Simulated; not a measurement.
**CF$_{2}$OSi (SMILES O=C(F)[Si]F): density, localisation and related maps**

Input file:

```
crystal:
  periodic: [false, false, false]
  atoms:
    - {symbol: C, position_ang: [0.010846, 0.712525, -0.836490]}
    - {symbol: F, position_ang: [0.556201, 1.913015, -0.864127]}
    - {symbol: F, position_ang: [1.035540, -1.727416, -0.627988]}
    - {symbol: O, position_ang: [-0.717588, 0.342925, -1.740172]}
    - {symbol: Si, position_ang: [-0.276750, -0.989468, 0.022907]}
basis:
  gaussian: {orbitals: def2-TZVPD}
hamiltonian: {xc: pbe0}
output: {forces: true, orbitals: {seedname: orbitals}}
```

Launched as:

```sh
dft run input.yaml --threads 1 --pin off --max-ram 2610MiB --events-out events.jsonl --progress --plain --runs-dir runs
```

Geometry: r2SCAN-D4/def2-SVP.

Theory: isolated molecule in a Gaussian basis; Kohn-Sham density functional theory, functional PBE0.

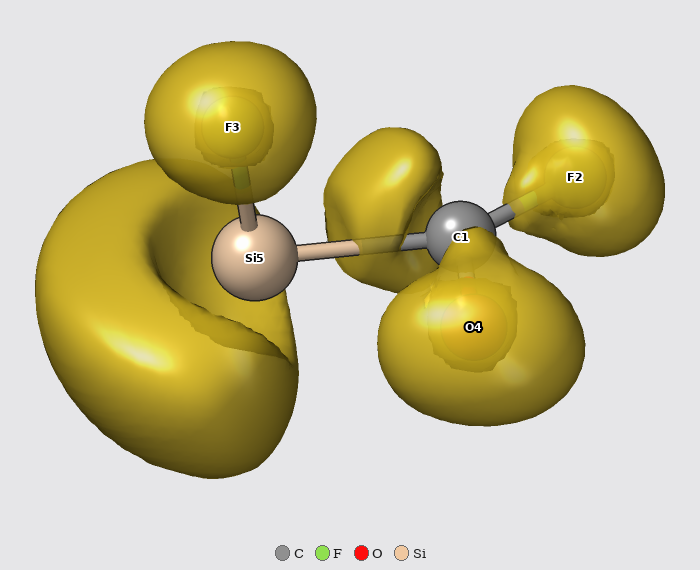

Figure 1. Isosurface of the electron localisation function at 0.75 (yellow), seen at a tilt. Only the valence region is drawn (cores and ρ < 0.01 e/Å³ removed).

What do the ELF domains correspond to?

The surface consists of one region between bonded C–Si atoms (shared pairs), one region on F in which the atom's valence shell and bonds are merged, one region on O in which the atom's valence shell and bonds are merged, one lobe on Si, pointing away from the bonds (lone pairs) and one region wrapped around F (its lone pairs, merged into a ring or cap).


C–O (1.22 Å): the ELF peaks at about 0.85 between the atoms; a multiple bond. C–F (1.32 Å): the ELF peaks at about 0.85 between the atoms, as expected for a shared but strongly polarised pair.

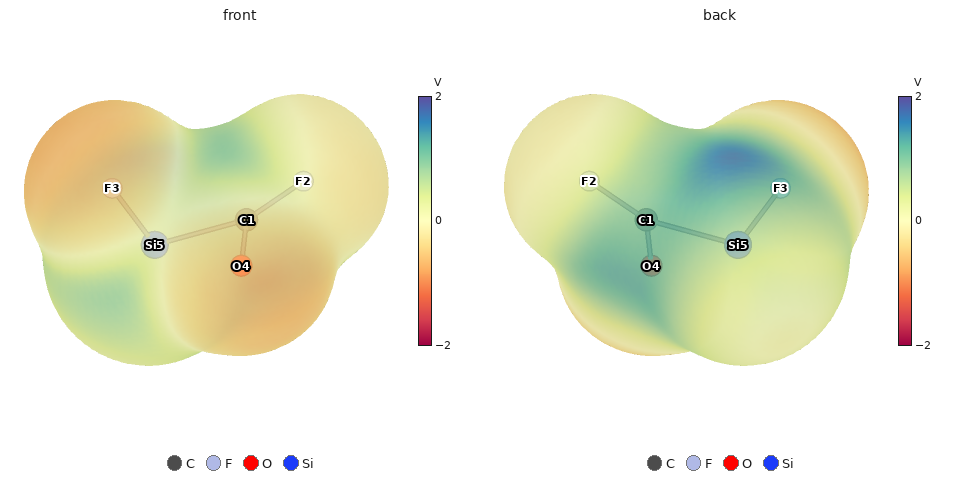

Figure 2. The electrostatic potential painted on the density surface at 0.001 e/bohr³, seen from the front and from behind; red is negative and blue positive.

Where is the surface potential most negative and most positive?

The most negative region (about −0.7 V) lies over F3 and O4, the most positive (about +1.6 V) over Si5.

How polar is the molecule by this calculation?

Its dipole moment is 1.53 D.

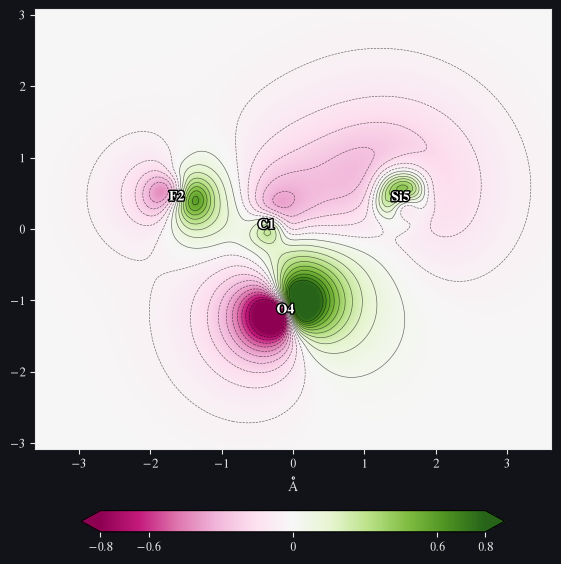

Figure 3. The HOMO−1 on the plane of atoms F2, C1 and O4 (values in Å⁻³ᐟ²; the overall sign is arbitrary).

Where does this orbital lie, and at what energy?

It lies mainly on O4 (about 45 %), Si5 (about 30 %), C1 (about 15 %) and F3 (about 5 %). Its energy is −9.59 eV.

Timing: the run behind this (5 atoms in its input) took 8.1 s on one thread of Arm Neoverse V1. The host was shared, and the program was a development build.
